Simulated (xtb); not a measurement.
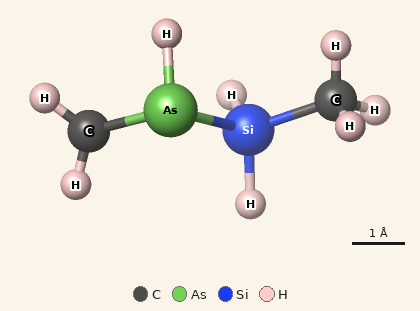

The structure as given in the input (ball-and-stick view, seen at a tilt).

## Frequency calculation of C₂H₈AsSi

The run: frequency calculation of C₂H₈AsSi, multiplicity 2, SMILES [CH2][AsH][SiH2]C. Method and program: GFN2-xTB (xtb 6.7.1).

The geometry was optimised with GFN2-xTB.

**Input file (geom.xyz)**
```
12

C     -0.614969     2.530685     0.518296
As     0.396608     1.059932     1.049802
Si    -0.448972    -0.564905    -0.429036
C      0.618258    -2.124211    -0.209769
H     -1.638711     2.594764     0.863825
H     -0.152750     3.492492     0.351189
H      1.618916     1.383388     0.235602
H     -1.839743    -0.866020    -0.047279
H     -0.456639    -0.171774    -1.847918
H      0.254981    -2.942475    -0.822985
H      0.610758    -2.456190     0.825513
H      1.652276    -1.935706    -0.487220
```

**File detailed.inp**
```
$chrg 0
$spin 1
$symmetry
   desy=0.0001
$end
```

Launched with:
```bash
xtb geom.xyz --input detailed.inp --hess --parallel 1 | tee out.txt
```

**What the program printed**
```
* xtb version 6.7.1
   ID    Z sym.   atoms
    1    6 C      1, 4
    2   33 As     2
    3   14 Si     3
    4    1 H      5-12

           -------------------------------------------------
          |                Calculation Setup                |
           -------------------------------------------------

          program call               : xtb geom.xyz --input detailed.inp --hess --parallel 1
          coordinate file            : geom.xyz
          omp threads                :                     1

           -------------------------------------------------
          |                 G F N 2 - x T B                 |
           -------------------------------------------------

      * Hamiltonian:
        H0-scaling (s, p, d)           1.850000    2.230000    2.230000
        zeta-weighting                 0.500000
      * Dispersion:
        s8                             2.700000
        a1                             0.520000
        a2                             5.000000
        s9                             5.000000
      * Repulsion:
        kExp                           1.500000    1.000000
        rExp                           1.000000
      * Coulomb:
        alpha                          2.000000
        third order                    shell-resolved
        anisotropic                    true
        a3                             3.000000
        a5                             4.000000
        cn-shift                       1.200000
        cn-exp                         4.000000
        max-rad                        5.000000

          ...................................................
          :                      SETUP                      :
          :.................................................:
          :  # basis functions                  36          :
          :  # atomic orbitals                  34          :
          :  # shells                           18          :
          :  # electrons                        25          :
          :  max. iterations                   250          :
          :  Hamiltonian                  GFN2-xTB          :
          :  restarted?                      false          :
          :  GBSA solvation                  false          :
          :  PC potential                    false          :
          :  electronic temp.          300.0000000     K    :
          :  accuracy                    1.0000000          :
          :  -> integral cutoff          0.2500000E+02      :
          :  -> integral neglect         0.1000000E-07      :
          :  -> SCF convergence          0.1000000E-05 Eh   :
          :  -> wf. convergence          0.1000000E-03 e    :
          :  Broyden damping             0.4000000          :
          :  net charge                          0          :
          :  unpaired electrons                  1          :
          ...................................................

 iter      E             dE          RMSdq      gap      omega  full diag
   1    -12.3693031 -0.123693E+02  0.811E+00    3.40       0.0  T
   2    -12.4660764 -0.967733E-01  0.401E+00    2.66       1.0  T
   3    -12.4998417 -0.337652E-01  0.280E+00    3.28       1.0  T
   4    -12.5049462 -0.510451E-02  0.825E-01    3.29       1.0  T
   5    -12.5049123  0.338558E-04  0.711E-01    3.20       1.0  T
   6    -12.5054374 -0.525063E-03  0.285E-01    3.26       1.0  T
   7    -12.5054830 -0.456654E-04  0.143E-01    3.17       1.0  T
   8    -12.5055930 -0.109969E-03  0.500E-02    3.21       1.0  T
   9    -12.5055917  0.129540E-05  0.346E-02    3.22       1.0  T
  10    -12.5055934 -0.170477E-05  0.130E-02    3.21       2.2  T
  11    -12.5055944 -0.950236E-06  0.345E-03    3.21       8.4  T
  12    -12.5055944  0.208646E-09  0.134E-03    3.21      21.5  T
  13    -12.5055944 -0.650534E-08  0.685E-04    3.21      42.2  T
  14    -12.5055944 -0.127188E-08  0.266E-04    3.21     108.4  T

   *** convergence criteria satisfied after 14 iterations ***

         #    Occupation            Energy/Eh            Energy/eV
      -------------------------------------------------------------
         1        2.0000           -0.7241885             -19.7062
       ...           ...                  ...                  ...
         7        2.0000           -0.4628064             -12.5936
         8        2.0000           -0.4327017             -11.7744
         9        2.0000           -0.4263327             -11.6011
        10        2.0000           -0.4168951             -11.3443
        11        2.0000           -0.3983231             -10.8389
        12        2.0000           -0.3798732             -10.3369
        13        1.0000           -0.3024096              -8.2290 (HOMO)
        14                         -0.1842838              -5.0146 (LUMO)
        15                         -0.1829462              -4.9782
        16                         -0.1623100              -4.4167
        17                         -0.1350986              -3.6762
        18                         -0.0924262              -2.5150
       ...                                ...                  ...
        34                          1.1690097              31.8104
      -------------------------------------------------------------
                  HL-Gap            0.1181257 Eh            3.2144 eV
             Fermi-level           -0.2922440 Eh           -7.9524 eV

 SCC (total)                   0 d,  0 h,  0 min,  0.014 sec
 SCC setup                      ...        0 min,  0.000 sec (  0.862%)
 Dispersion                     ...        0 min,  0.000 sec (  0.580%)
 classical contributions        ...        0 min,  0.000 sec (  0.172%)
 integral evaluation            ...        0 min,  0.002 sec ( 14.087%)
 iterations                     ...        0 min,  0.008 sec ( 57.063%)
 molecular gradient             ...        0 min,  0.004 sec ( 25.563%)
 printout                       ...        0 min,  0.000 sec (  1.557%)

         :::::::::::::::::::::::::::::::::::::::::::::::::::::
         ::                     SUMMARY                     ::
         :::::::::::::::::::::::::::::::::::::::::::::::::::::
         :: total energy             -12.367202881417 Eh    ::
         :: gradient norm              0.000022041492 Eh/a0 ::
         :: HOMO-LUMO gap              3.214365078103 eV    ::
         ::.................................................::
         :: SCC energy               -12.505588464052 Eh    ::
         :: -> isotropic ES            0.018855942750 Eh    ::
         :: -> anisotropic ES          0.002527496005 Eh    ::
         :: -> anisotropic XC          0.005842980734 Eh    ::
         :: -> dispersion             -0.007481888824 Eh    ::
         :: repulsion energy           0.138385582636 Eh    ::
         :: add. restraining           0.000000000000 Eh    ::
         :: total charge              -0.000000000000 e     ::
         :::::::::::::::::::::::::::::::::::::::::::::::::::::

           -------------------------------------------------
          |                Numerical Hessian                |
           -------------------------------------------------
step length          :   0.00500
SCC accuracy         :   0.30000
Hessian scale factor :   1.00000
frozen atoms in %    :   0.00000    0
RMS gradient         :   0.00002
estimated CPU  time      0.01 min

writing file <hessian>.

 projected vibrational frequencies (cm⁻¹)
eigval :       -0.00    -0.00    -0.00    -0.00     0.00     0.00
eigval :       37.44   100.26   113.01   164.12   197.97   331.78
eigval :      367.49   525.97   564.13   613.00   638.48   667.89
eigval :      716.69   740.22   787.66   818.52   824.45   863.45
eigval :     1363.65  1381.22  1480.36  1485.33  1879.92  2164.96
eigval :     2172.35  3021.39  3022.54  3025.87  3046.26  3054.06
           -------------------------------------------------
          |                Property Printout                |
           -------------------------------------------------

    * Orbital Energies and Occupations

         #    Occupation            Energy/Eh            Energy/eV
      -------------------------------------------------------------
         1        2.0000           -0.7241883             -19.7062
         2        2.0000           -0.5860655             -15.9477
         3        2.0000           -0.5654773             -15.3874
         4        2.0000           -0.5379272             -14.6377
         5        2.0000           -0.4739945             -12.8980
         6        2.0000           -0.4734725             -12.8838
         7        2.0000           -0.4628071             -12.5936
         8        2.0000           -0.4327014             -11.7744
         9        2.0000           -0.4263333             -11.6011
        10        2.0000           -0.4168951             -11.3443
        11        2.0000           -0.3983238             -10.8389
        12        2.0000           -0.3798741             -10.3369
        13        1.0000           -0.3024104              -8.2290 (HOMO)
        14                         -0.1842840              -5.0146 (LUMO)
        15                         -0.1829463              -4.9782
        16                         -0.1623102              -4.4167
        17                         -0.1350989              -3.6762
        18                         -0.0924262              -2.5150
        19                         -0.0618325              -1.6825
        20                         -0.0216041              -0.5879
        21                          0.0849617               2.3119
        22                          0.0931223               2.5340
        23                          0.1377710               3.7489
        24                          0.1717689               4.6741
       ...                                ...                  ...
        34                          1.1690088              31.8103
      -------------------------------------------------------------
                  HL-Gap            0.1181264 Eh            3.2144 eV
             Fermi-level           -0.2922448 Eh           -7.9524 eV

     #   Z          covCN         q      C6AA      α(0)
     1   6 C        2.776    -0.163    32.218     9.297
     2  33 As       2.819    -0.021   214.973    26.874
     3  14 Si       3.627     0.448    99.028    19.093
     4   6 C        3.649    -0.202    24.869     7.164
     5   1 H        0.926     0.023     2.695     2.567
     6   1 H        0.926     0.036     2.506     2.475
     7   1 H        0.971    -0.045     3.949     3.106
     8   1 H        0.915    -0.091     5.265     3.589
     9   1 H        0.916    -0.074     4.744     3.407
    10   1 H        0.925     0.024     2.676     2.558
    11   1 H        0.925     0.034     2.525     2.485
    12   1 H        0.925     0.032     2.558     2.501

 Mol. C6AA /au·bohr⁶  :       2453.942234
 Mol. C8AA /au·bohr⁸  :     101846.901532
 Mol. α(0) /au        :         85.114705

Wiberg/Mayer (AO) data.
largest (>0.10) Wiberg bond orders for each atom

 ---------------------------------------------------------------------------
     #   Z sym  total        # sym  WBO       # sym  WBO       # sym  WBO
 ---------------------------------------------------------------------------
     1   6 C    3.517 --     2 As   1.470     5 H    0.957     6 H    0.955
     2  33 As   3.514 --     1 C    1.470     7 H    0.955     3 Si   0.843
     3  14 Si   3.603 --     4 C    0.899     9 H    0.861     8 H    0.860
                             2 As   0.843
     4   6 C    3.978 --    10 H    0.993    12 H    0.984    11 H    0.983
                             3 Si   0.899
     5   1 H    0.999 --     1 C    0.957
     6   1 H    0.998 --     1 C    0.955
     7   1 H    0.998 --     2 As   0.955
     8   1 H    0.992 --     3 Si   0.860
     9   1 H    0.994 --     3 Si   0.861
    10   1 H    0.998 --     4 C    0.993
    11   1 H    0.999 --     4 C    0.983
    12   1 H    0.999 --     4 C    0.984
 ---------------------------------------------------------------------------
Molecule has no symmetry elements
It seems to be the C1 point group

Topologies differ in total number of bonds
Writing topology from bond orders to xtbtopo.mol

molecular dipole:
                 x           y           z       tot (Debye)
 q only:       -0.127      -0.497      -0.190
   full:        0.063      -0.391      -0.184       1.111
molecular quadrupole (traceless):
                xx          xy          yy          xz          yz          zz
 q only:        0.708       0.467      -2.208       0.112      -0.797       1.500
  q+dip:        0.809      -0.363      -0.441      -1.346      -1.366      -0.368
   full:        1.022      -0.088       0.109      -1.654      -0.700      -1.131

           -------------------------------------------------
          |               Frequency Printout                |
           -------------------------------------------------
 projected vibrational frequencies (cm⁻¹)
eigval :       -0.00    -0.00    -0.00    -0.00     0.00     0.00
eigval :       37.44   100.26   113.01   164.12   197.97   331.78
eigval :      367.49   525.97   564.13   613.00   638.48   667.89
eigval :      716.69   740.22   787.66   818.52   824.45   863.45
eigval :     1363.65  1381.22  1480.36  1485.33  1879.92  2164.96
eigval :     2172.35  3021.39  3022.54  3025.87  3046.26  3054.06
 reduced masses (amu)
   1: 21.69   2: 48.47   3: 41.07   4: 41.30   5: 19.79   6: 45.50   7: 14.51   8: 18.29
   9:  2.82  10: 20.38  11:  4.22  12: 37.10  13:  4.36  14:  1.71  15:  4.04  16:  4.55
  17:  3.17  18:  3.09  19: 16.48  20: 14.66  21:  3.30  22:  3.84  23:  4.31  24:  3.86
  25:  3.05  26:  2.10  27:  1.60  28:  1.60  29:  1.96  30:  2.07  31:  1.66  32:  1.52
  33:  1.92  34:  1.56  35:  1.72  36:  2.04
 IR intensities (km·mol⁻¹)
   1:  0.13   2:  0.07   3:  0.11   4:  0.05   5:  0.00   6:  0.02   7:  0.01   8:  0.60
   9:  0.27  10:  0.41  11:  3.18  12:  0.88  13: 36.41  14:  2.07  15: 42.36  16:161.71
  17:127.74  18:  7.87  19:  6.83  20: 89.06  21:202.86  22: 52.90  23:276.44  24: 63.77
  25: 11.29  26:  4.38  27:  0.30  28:  1.24  29:672.61  30:456.60  31:188.89  32: 51.66
  33: 27.69  34: 20.71  35: 20.20  36: 46.77
 Raman intensities (Ä⁴*amu⁻¹)
   1:  0.00   2:  0.00   3:  0.00   4:  0.00   5:  0.00   6:  0.00   7:  0.00   8:  0.00
   9:  0.00  10:  0.00  11:  0.00  12:  0.00  13:  0.00  14:  0.00  15:  0.00  16:  0.00
  17:  0.00  18:  0.00  19:  0.00  20:  0.00  21:  0.00  22:  0.00  23:  0.00  24:  0.00
  25:  0.00  26:  0.00  27:  0.00  28:  0.00  29:  0.00  30:  0.00  31:  0.00  32:  0.00
  33:  0.00  34:  0.00  35:  0.00  36:  0.00
 output can be read by thermo (or use thermo option).
 writing <g98.out> molden fake output.
 recommended (thermochemical) frequency scaling factor: 1.0
           -------------------------------------------------
          |             Thermodynamic Functions             |
           -------------------------------------------------

c1  symmetry found (for desy threshold:  0.10E-03) used in thermo

          ...................................................
          :                      SETUP                      :
          :.................................................:
          :  # frequencies                          30      :
          :  # imaginary freq.                       0      :
          :  linear?                             false      :
          :  only rotor calc.                    false      :
          :  symmetry                               c1      :
          :  rotational number                       1      :
          :  scaling factor                  1.0000000      :
          :  rotor cutoff                   50.0000000 cm⁻¹ :
          :  imag. cutoff                  -20.0000000 cm⁻¹ :
          :.................................................:

    mode    ω/cm⁻¹     T·S(HO)/kcal·mol⁻¹    T·S(FR)/kcal·mol⁻¹   T·S(vib)
   ------------------------------------------------------------------------
       1     37.44    -1.60707 ( 23.92%)    -1.14164 ( 76.08%)    -1.25297
       2    100.26    -1.02842 ( 94.17%)    -0.85023 (  5.83%)    -1.01804
       3    113.01    -0.95901 ( 96.31%)    -0.81478 (  3.69%)    -0.95369
       4    164.12    -0.74591 ( 99.15%)    -0.70431 (  0.85%)    -0.74555
       5    197.97    -0.64159 ( 99.59%)    -0.64878 (  0.41%)    -0.64162
   ------------------------------------------------------------------------

   temp. (K)  partition function   enthalpy   heat capacity  entropy
                                   cal/mol     cal/K/mol   cal/K/mol   J/K/mol
 298.15  VIB   259.                 3476.369     21.476     21.464
         ROT  0.182E+06              888.752      2.981     27.053
         INT  0.472E+08             4365.121     24.457     48.517
         TR   0.152E+28             1481.254      4.968     40.596
         TOT                        5846.3749    29.4252    89.1128   372.8478

       T/K    H(0)-H(T)+PV         H(T)/Eh          T*S/Eh         G(T)/Eh
   ------------------------------------------------------------------------
    298.15    0.931679E-02    0.917190E-01    0.423404E-01    0.493787E-01
   ------------------------------------------------------------------------

         :::::::::::::::::::::::::::::::::::::::::::::::::::::
         ::                  THERMODYNAMIC                  ::
         :::::::::::::::::::::::::::::::::::::::::::::::::::::
         :: total free energy         -12.317824190964 Eh   ::
         ::.................................................::
         :: total energy              -12.367202881450 Eh   ::
         :: zero point energy           0.082402251534 Eh   ::
         :: G(RRHO) w/o ZPVE           -0.033023561048 Eh   ::
         :: G(RRHO) contrib.            0.049378690485 Eh   ::
         :::::::::::::::::::::::::::::::::::::::::::::::::::::

           -------------------------------------------------
          | TOTAL ENERGY              -12.367202881450 Eh   |
          | TOTAL ENTHALPY            -12.275483838513 Eh   |
          | TOTAL FREE ENERGY         -12.317824190964 Eh   |
          | GRADIENT NORM               0.000021952847 Eh/α |
          | HOMO-LUMO GAP               3.214383217559 eV   |
           -------------------------------------------------

------------------------------------------------------------------------
------------------------------------------------------------------------
 total:
 *  cpu-time:     0 d,  0 h,  0 min,  0.564 sec
 * ratio c/w:     0.990 speedup
 SCF:
 *  cpu-time:     0 d,  0 h,  0 min,  0.014 sec
 * ratio c/w:     0.981 speedup
 analytical hessian:
 *  cpu-time:     0 d,  0 h,  0 min,  0.529 sec
 * ratio c/w:     0.990 speedup
```

**Standard error**
```
normal termination of xtb
```

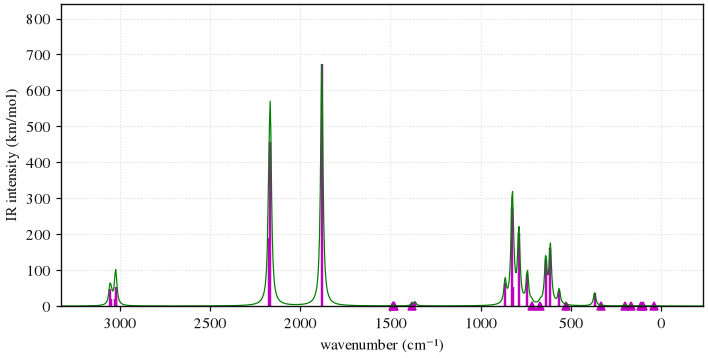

Harmonic infrared spectrum, unscaled: sticks (degenerate modes added up, dark ones marked on the axis) with a Lorentzian envelope of 16 cm⁻¹ full width, scaled to the tallest stick. 30 modes from 37 to 3054 cm⁻¹, none imaginary. The strongest line is at 1880 cm⁻¹ (673 km/mol).

**Key numbers**

```tsv
quantity	value
outcome	converged
electrons treated	25
total energy	−12.367203 hartree
dispersion energy	−0.007482 hartree
basis functions	36
zero-point energy	0.082402 hartree
dipole moment	1.11 D
wavenumbers, lowest and highest	37 and 3054 cm⁻¹
hardware	1 thread of Intel Xeon @ 2.70GHz, 189 GiB of memory available, shared host
wall time	0.6 s
peak memory	0.071 GiB
```

**Notes**

Settings noted for this run: method = gfn2-xtb; task = frequencies; x = {"symmetry_threshold": 0.0001}; geo = {"prev": "A"}. Also noted for this run: no spin polarisation: high-spin states lie too high.
